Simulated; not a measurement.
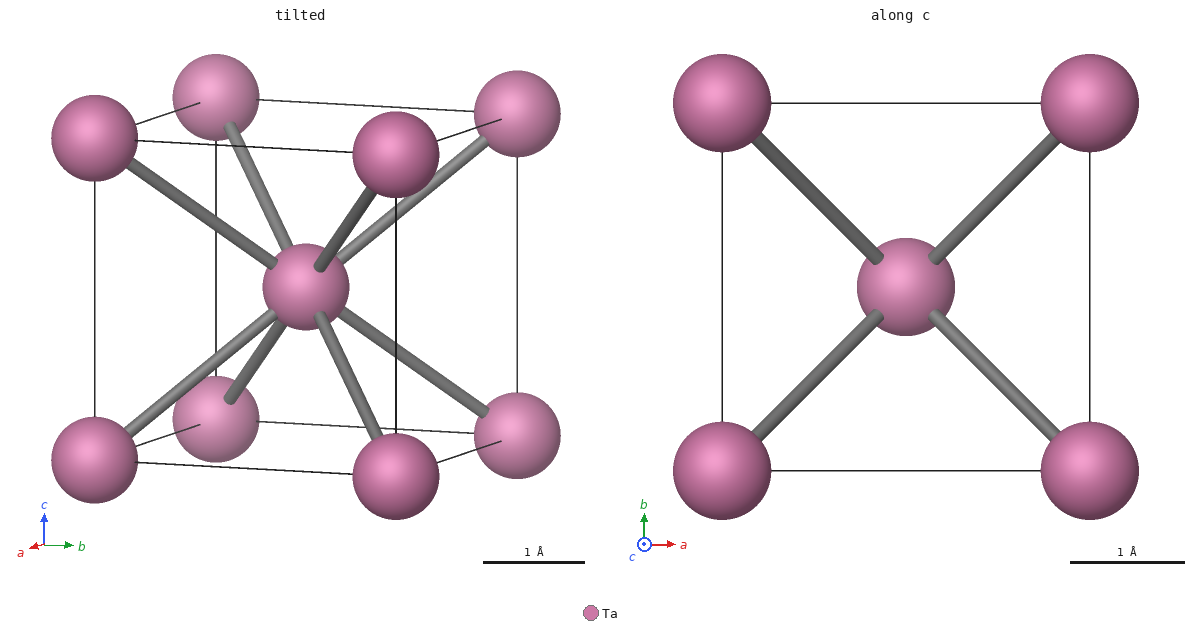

A ball-and-stick rendering, viewed slightly off an axis and along the c axis. One conventional unit cell is outlined, and atoms on its boundary appear in each equivalent place.

Cell constants: a = 3.23 Å, b = 3.23 Å, c = 3.23 Å, α = 90.00°, β = 90.00°, γ = 90.00°.

Connected in the drawing: Ta–Ta up to 3.13 Å (cut-off distances).

Question: How many atoms does the cell contain?

Answer: 2 (tantalum), counting shared atoms by their share.

Question: How many neighbours does Ta have, and of what kind?

Answer: Each Ta has eight Ta in a cubic arrangement at about 2.8 Å. Not all metal-metal contacts are counted.

Question: How do the bonded atoms link up through the crystal?

Answer: The bonds build a three-dimensional framework.

Starting structure: the standard structure of this element. The cell was then strained or its atoms displaced on purpose. An electronic-structure calculation with the program was run on it.

At this level of theory the cell isn't at rest (compressed, at 5 GPa), so its distances can differ from those at equilibrium, the more so the softer the solid.

Time and hardware: the LDA single point behind this took 1.6 s (wall time) on 4 threads (processor not recorded). The program was a development build.
